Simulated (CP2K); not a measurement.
# C3H7BSi (SMILES B[SiH](C)C#C) at GFN1-xTB

What is the energy change on altering one bond length of C3H7BSi at GFN1-xTB? 

The results are computed with CP2K 2026.2.

1 further run of the same task is left out (set aside as unsound or not needed).

## 1. The molecule

C3H7BSi: 12 atoms, total charge 0, spin state singlet. SMILES: `B[SiH](C)C#C`. The shape comes from a force field and isn't a relaxed structure.

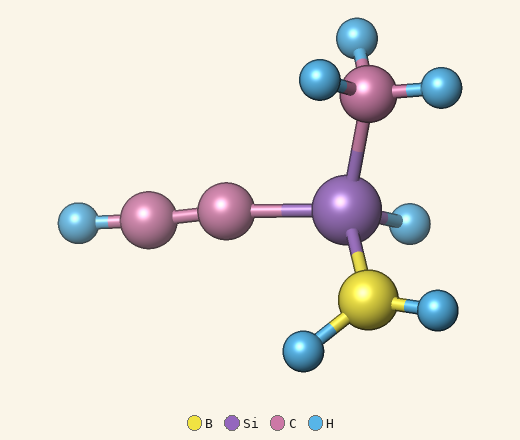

Viewed from a chosen angle; boron yellow, silicon purple, carbon pink, hydrogen blue.

## 2. Energy and forces at GFN1-xTB

run.inp reads:

```
&GLOBAL
  PROJECT run
  RUN_TYPE ENERGY_FORCE
  PRINT_LEVEL MEDIUM
&END GLOBAL

&FORCE_EVAL
  METHOD Quickstep
  &DFT
    &QS
      METHOD XTB
      EPS_DEFAULT 1.0E-10
      &XTB
        GFN_TYPE 1
        CHECK_ATOMIC_CHARGES F
      &END XTB
    &END QS
    &POISSON
      PERIODIC NONE
      POISSON_SOLVER ANALYTIC
    &END POISSON
    # SCF settings
    &SCF
      SCF_GUESS ATOMIC
      EPS_SCF 1.0E-06
      MAX_SCF 150
      ADDED_MOS 4
      &DIAGONALIZATION
        ALGORITHM STANDARD
      &END DIAGONALIZATION
      &MIXING
        METHOD DIRECT_P_MIXING
        ALPHA 0.4
      &END MIXING
      &SMEAR ON
        METHOD FERMI_DIRAC
        ELECTRONIC_TEMPERATURE [K] 300
      &END SMEAR
    &END SCF
    # extra output
    &PRINT
      &MOMENTS
        PERIODIC F
        REFERENCE COM
        MAX_MOMENT 1
      &END MOMENTS
      &MO ON
        ENERGIES T
        OCCUPATION_NUMBERS T
        NDIGITS 6
        &EACH
          QS_SCF 0
        &END EACH
        ADD_LAST NUMERIC
      &END MO
      &HIRSHFELD OFF
      &END HIRSHFELD
    &END PRINT
  &END DFT
  # structure
  &SUBSYS
    &CELL
      ABC 20.1 20.9 20.3
      PERIODIC NONE
    &END CELL
    &COORD
      B      8.597300     9.416000    11.572450
      Si     9.690900     9.340600     9.999150
      C     11.407600     8.957700    10.522050
      C      9.745500    10.937800     9.109050
      C      9.658400    11.971500     8.506650
      H      8.431800     8.545200    12.275450
      H      8.001700    10.467600    11.802050
      H      9.245400     8.294300     9.106550
      H     12.098300     8.905400     9.684650
      H     11.456800     7.989800    11.101750
      H     11.800000     9.760900    11.225750
      H      9.662500    12.910200     8.024550
    &END COORD
  &END SUBSYS
  &PRINT
    &FORCES ON
    &END FORCES
  &END PRINT
&END FORCE_EVAL
```

Run with:

```
$ OMP_NUM_THREADS=1 cp2k.psmp run.inp > run.out
```

The log of the run:

```text
CP2K| version string:                                       CP2K version 2026.2
[...]
 GLOBAL| Method name                                                        CP2K
[...]
 GLOBAL| Run type                                                   ENERGY_FORCE
[...]
                             - Atoms:                                         12
[...]
                             - Spherical basis functions:                     39
[...]
 Number of electrons:                                                         26
[...]
     1 P_Mix/Diag. 0.40E+00    0.0     0.11732414       -13.2329511523 -1.32E+01
[...]
    13 DIIS/Diag.  0.28E-06    0.0     0.00000025       -13.2393956140 -9.31E-13
  *** SCF run converged in    13 steps ***
[...]
  Fermi energy:                                                -0.35492769493011
[...]
 TB_DIPOLE| Moment [Debye]          0.38463102      -0.00900138       0.32384229
 TB_DIPOLE| Derivative [a.u.]       0.00000000       0.00000000       0.00000000
[...]
 ENERGY| Total FORCE_EVAL ( QS ) energy [hartree]            -13.239395614041184
 FORCES| Atomic forces [hartree/bohr]
 FORCES|   Atom     x               y               z               |f|
 FORCES|      1 -1.46478089E-02  3.45020235E-02 -9.55180604E-03   3.86805497E-02
 FORCES|      2 -8.91040868E-03 -1.20682627E-03 -1.69176629E-02   1.91587873E-02
 FORCES|      3  2.43876825E-02 -3.34150641E-03  3.08075633E-02   3.94338773E-02
 FORCES|      4 -2.05665391E-03 -2.02955788E-02  6.12783756E-03   2.13000173E-02
 FORCES|      5  1.46107037E-03  2.21269581E-02 -1.01048551E-02   2.43689372E-02
 FORCES|      6 -7.71995123E-03 -1.97815302E-02  2.41885533E-02   3.21868404E-02
 FORCES|      7  2.45617217E-03 -1.14344022E-02  7.32939877E-03   1.38021165E-02
 FORCES|      8 -9.32263183E-04 -6.02296473E-04 -5.13179260E-03   5.25044484E-03
 FORCES|      9  7.07136888E-03 -2.56736972E-03 -7.08235424E-04   7.55627174E-03
 FORCES|     10  3.95155327E-03  1.49399081E-02 -1.02648822E-02   1.85521814E-02
 FORCES|     11 -3.77724028E-03 -1.60614020E-02 -1.26237819E-02   2.07748898E-02
 FORCES|     12 -1.28352107E-03  3.72202229E-03 -3.15033677E-03   5.04237028E-03
 FORCES| Sum     5.96311195E-17 -3.71230824E-16  2.99239800E-16
[...]
```

Wall time 0.96 s (1 thread of Intel Xeon 6975P-C (Granite Rapids), shared host); peak memory 0.2 GiB.

## 3. The distorted shape at the same level

run.inp reads:

```
&global
  project_name run
  run_type ENERGY_FORCE
  print_level MEDIUM
&end global

&force_eval
  method Quickstep
  &dft
    charge 0
    multiplicity 1
    # Quickstep
    &qs
      method XTB
      eps_default 1.0E-10
      &xtb
        gfn_type 1
        check_atomic_charges F
      &end xtb
    &end qs
    &poisson
      periodic NONE
      poisson_solver ANALYTIC
    &end poisson
    # SCF settings
    &scf
      scf_guess ATOMIC
      eps_scf 1.0E-06
      max_scf 150
      added_mos 4
      &diagonalization
        algorithm STANDARD
      &end diagonalization
      &mixing
        method DIRECT_P_MIXING
        alpha 0.4
      &end mixing
      &smear ON
        method FERMI_DIRAC
        electronic_temperature [K] 300
      &end smear
    &end scf
    &print
      &moments
        periodic F
        reference COM
        max_moment 1
      &end moments
      &mo ON
        energies T
        occupation_numbers T
        ndigits 6
        &each
          qs_scf 0
        &end each
        add_last NUMERIC
      &end mo
      &hirshfeld OFF
      &end hirshfeld
    &end print
  &end dft
  &subsys
    # box in angstrom
    &cell
      abc [angstrom] 20.5 20.9 20.3
      periodic NONE
    &end cell
    &coord
      B      8.590094     9.416000    11.572450
      Si     9.683694     9.340600     9.999150
      C     11.400394     8.957700    10.522050
      C      9.738294    10.937800     9.109050
      C      9.651194    11.971500     8.506650
      H      8.424594     8.545200    12.275450
      H      7.994494    10.467600    11.802050
      H      9.238194     8.294300     9.106550
      H     12.505506     8.874021     9.182218
      H     11.449594     7.989800    11.101750
      H     11.792794     9.760900    11.225750
      H      9.655294    12.910200     8.024550
    &end coord
  &end subsys
  &print
    &forces ON
    &end forces
  &end print
&end force_eval
```

Run with:

```
$ OMP_NUM_THREADS=1 cp2k.psmp -i run.inp -o run.out
```

The log of the run:

```text
CP2K| version string:                                       CP2K version 2026.2
[...]
 GLOBAL| Method name                                                        CP2K
[...]
 GLOBAL| Run type                                                   ENERGY_FORCE
[...]
                             - Atoms:                                         12
[...]
                             - Spherical basis functions:                     39
[...]
 Number of electrons:                                                         26
[...]
     1 P_Mix/Diag. 0.40E+00    0.0     0.12113498       -13.1489296647 -1.31E+01
[...]
    14 DIIS/Diag.  0.30E-06    0.0     0.00000035       -13.1550104643 -1.04E-12
  *** SCF run converged in    14 steps ***
[...]
  Fermi energy:                                                -0.35861107874704
[...]
 TB_DIPOLE| Moment [Debye]          0.28164871      -0.02202355       0.52688425
 TB_DIPOLE| Derivative [a.u.]       0.00000000       0.00000000       0.00000000
[...]
 ENERGY| Total FORCE_EVAL ( QS ) energy [hartree]            -13.155010464263636
 FORCES| Atomic forces [hartree/bohr]
 FORCES|   Atom     x               y               z               |f|
 FORCES|      1 -1.30321492E-02  3.42643370E-02 -7.56609403E-03   3.74316375E-02
 FORCES|      2  3.69151859E-03 -3.21945665E-03 -2.29088518E-02   2.34266451E-02
 FORCES|      3  5.61772971E-02 -5.19679129E-03 -1.65853169E-02   5.88044903E-02
 FORCES|      4 -2.30652634E-03 -1.97900886E-02  6.20541227E-03   2.08680332E-02
 FORCES|      5  1.44600373E-03  2.18253201E-02 -9.91799333E-03   2.40167049E-02
 FORCES|      6 -8.00571430E-03 -1.98601391E-02  2.37781010E-02   3.19986668E-02
 FORCES|      7  2.60767421E-03 -1.16801860E-02  6.46796799E-03   1.36037245E-02
 FORCES|      8 -1.29746292E-03 -5.06381867E-04 -4.70626091E-03   4.90802652E-03
 FORCES|      9 -4.97277496E-02  3.13916332E-03  6.37987674E-02   8.09505167E-02
 FORCES|     10  9.60065989E-03  1.45115037E-02 -1.61070519E-02   2.37106206E-02
 FORCES|     11  2.10866349E-03 -1.71885266E-02 -1.92872728E-02   2.59208565E-02
 FORCES|     12 -1.26221462E-03  3.70124594E-03 -3.17140710E-03   5.03490122E-03
 FORCES| Sum     5.13478149E-16 -2.59774841E-16  5.93709110E-16
[...]
```

Wall time 0.96 s (1 thread of Intel Xeon 6975P-C (Granite Rapids), shared host); peak memory 0.19 GiB.

## 4. Outcome

At GFN1-xTB:

| quantity | value |
| --- | --- |
| first shape: total energy | -13.23940 Eh |
| first shape: dipole moment (from atomic charges alone) | 0.50 D |
| first shape: HOMO energy | -11.27 eV |
| first shape: LUMO energy | -8.76 eV |
| first shape: HOMO–LUMO gap | 2.51 eV |
| first shape: dispersion energy | -10.98 kJ/mol |
| first shape: largest force on an atom | 2.028 eV/Å |
| distorted shape: total energy | -13.15501 Eh |
| distorted shape: dipole moment (from atomic charges alone) | 0.60 D |
| distorted shape: HOMO energy | -11.30 eV |
| distorted shape: LUMO energy | -8.86 eV |
| distorted shape: HOMO–LUMO gap | 2.43 eV |
| distorted shape: dispersion energy | -11.85 kJ/mol |
| distorted shape: largest force on an atom | 4.163 eV/Å |
| energy change with the C3–H9 bond stretched from 1.087 to 1.739 Å | 2.296 eV |

What this shows: One bond (distorted shape) is far stretched, which a spin-restricted single reference describes badly. With the C3–H9 bond stretched from 1.087 to 1.739 Å the energy rises by 2.30 eV (222 kJ/mol). The first shape isn't relaxed at this level, so the change isn't measured from a minimum. A restricted reference can't describe the breaking bond well at this length. The largest force (first shape) is 2.03 eV/Å: the shape isn't a stationary point for this species at this level. The dipole (first shape) comes from point charges on the atoms alone, without atomic dipoles, so it is partial. The dipole (distorted shape) comes from point charges on the atoms alone, without atomic dipoles, so it is partial.
